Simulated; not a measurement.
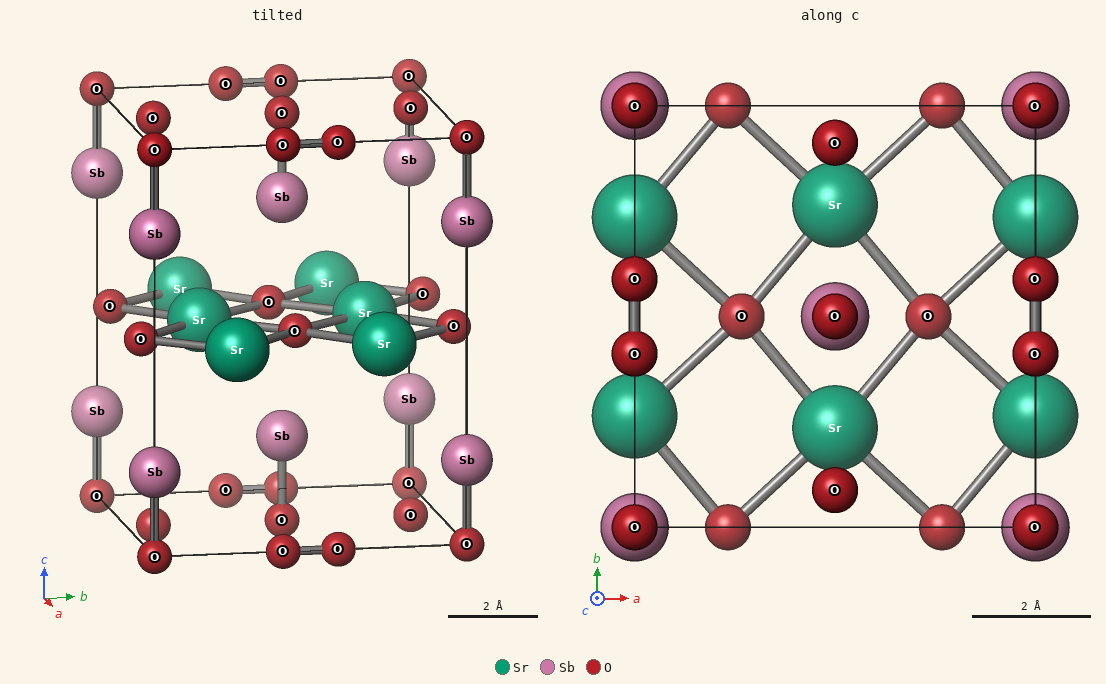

This ball-and-stick model is shown slightly off an axis and along the c axis. Atoms at the boundary of the conventional unit cell (the box) are drawn once for each face, edge or corner they touch. Cell: a = 6.80 Å, b = 7.15 Å, c = 9.34 Å, α = 90.00°, β = 90.00°, γ = 90.00°.

Its origin is a random cell made by a generator, so it need not be a real form of the compound. Earlier steps of the study, as a rule a relaxation of our own, may have changed the cell and positions, so they can lie some per cent off the listed ones. The program was used for an electronic-structure calculation on it.

**In words:**

The stoichiometry is Sr2Sb2O5. It is base-centred orthorhombic, space group Cmmm (No. 65). Content of the cell: 4 Sr, 4 Sb, 10 O (Z = 2). Each Sr atom is coordinated by four O in a distorted square planar arrangement at about 2.5 Å. Around each Sb lies one O at about 1.9 Å. O takes three kinds of site: 2a with two Sb in a linear arrangement at about 1.9 Å; 4i with one O at about 1.3 Å; 4h with four Sr in a distorted square planar arrangement at about 2.5 Å.

Run with DFT PBE, scalar-relativistic, plane waves, PAW and these settings: an energy cutoff of 420 eV, k-points about 0.17 Å⁻¹ apart, Gaussian smearing of 0.1 eV, no spin polarisation.

**Is it conducting or gapped at this level?**

A metal: bands cross the Fermi level.

**How are the electrons shared out in a Bader analysis?**

Sr +1.48 e; Sb +0.65 e; O -1.38 to -0.19 e.

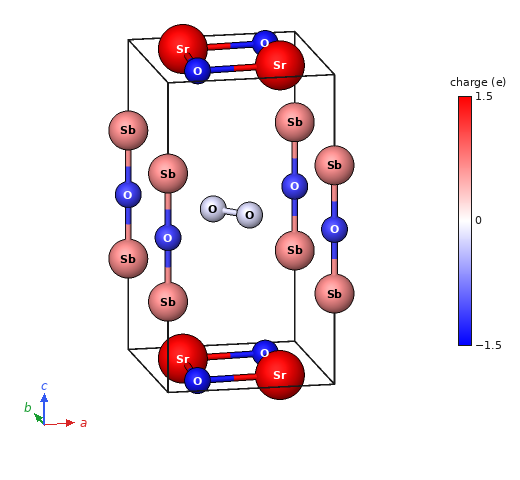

The atoms coloured by those charges. The run's cell of 9 atoms is drawn, so axes and origin can differ from the first picture.

**Do the forces and the stress vanish for this geometry?**

Yes. The largest force is 0.01 eV/Å. The pressure is 0.0 GPa, close to zero.

Time and hardware: the PBE single point behind this (9 atoms in its input) took 3.5 min of wall time on one thread of AMD EPYC 7B13 (Zen 3), with a peak memory of 1.5 GiB. Command: `dft run input.yaml --threads 1 --pin off --max-ram 2560MiB --backend cpu --events-out ev --progress --plain --runs-dir out`. The host was shared, so the time is rough. The program was a development build.
